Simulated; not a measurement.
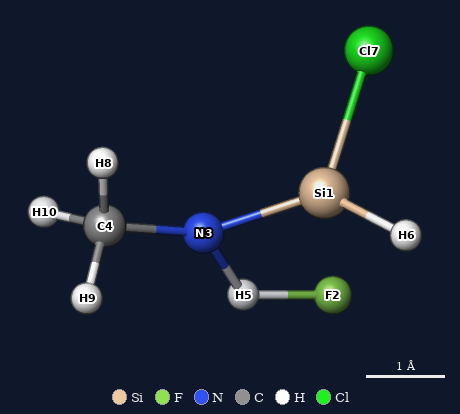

CH$_{5}$ClFNSi, before the constrained relaxation. The picture is a ball-and-stick view, seen at a tilt.

The reaction that was planned forms F2–H5 and breaks Si1–F2, N3–H5 (atoms numbered from 1 in input order).

These are results of an electronic-structure code, RKS PBE0-D4/def2-SVP, not measurements.

Input file:
```yaml
crystal:
  periodic: [false, false, false]
  atoms:
    - {symbol: Si, position_ang: [1.363100, -0.126500, 0.016600]}
    - {symbol: F, position_ang: [1.057300, -0.905300, -1.800000]}
    - {symbol: N, position_ang: [-0.272900, -0.018900, -0.197100]}
    - {symbol: C, position_ang: [-1.455200, 0.285300, 0.560000]}
    - {symbol: H, position_ang: [-0.036900, -0.626300, -1.366100]}
    - {symbol: H, position_ang: [2.149500, -1.206400, 0.576500]}
    - {symbol: Cl, position_ang: [2.534300, 1.500700, -0.055800]}
    - {symbol: H, position_ang: [-1.223800, 0.808500, 1.489300]}
    - {symbol: H, position_ang: [-1.999200, -0.630700, 0.810700]}
    - {symbol: H, position_ang: [-2.116100, 0.919700, -0.034100]}
basis:
  gaussian: {orbitals: def2-SVP}
hamiltonian: {xc: pbe0, dispersion: d4}
relax: {f_tol: 0.08, max_steps: 120, escape_saddle: false, constraints: [{distance: [1, 4]}, {distance: [0, 1]}, {distance: [2, 4]}]}
```

> Predict the outcome.

The atom that moves furthest after the best rigid fit is N3 (0.29 Å). By element the largest moves are N 0.29 Å, H 0.21 Å, Cl 0.15 Å, F 0.11 Å, Si 0.06 Å, C 0.01 Å. Some distances before and after: Si1–Cl7 2.006 → 2.051 Å, Si1–H6 1.448 → 1.477 Å, Si1–N3 1.653 → 1.635 Å, C4–H10 1.092 → 1.107 Å. Bond angles that change, for instance: Si1–N3–H5 84.8° → 79.9°, Si1–N3–C4 139.5° → 142.9°, N3–Si1–H6 129.5° → 126.4°. The optimiser took 7 steps. The run took about 50 core-seconds on a shared host.

The structure at the end:

```xyz
10

Si    1.3610   -0.1861   -0.0059
F     1.0532   -0.8253   -1.8759
N    -0.2721   -0.2658   -0.0403
C    -1.4539    0.2754    0.5594
H     0.0089   -0.6447   -1.2928
H     2.2790   -1.2187    0.5151
Cl    2.4091    1.5761   -0.0558
H    -1.2328    0.8230    1.4909
H    -2.1798   -0.5196    0.8177
H    -1.9725    0.9860   -0.1124
```

After the run, drawn alike:

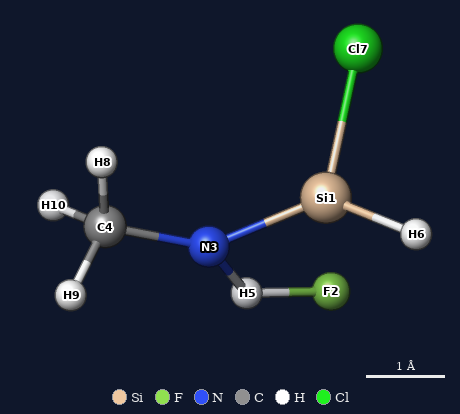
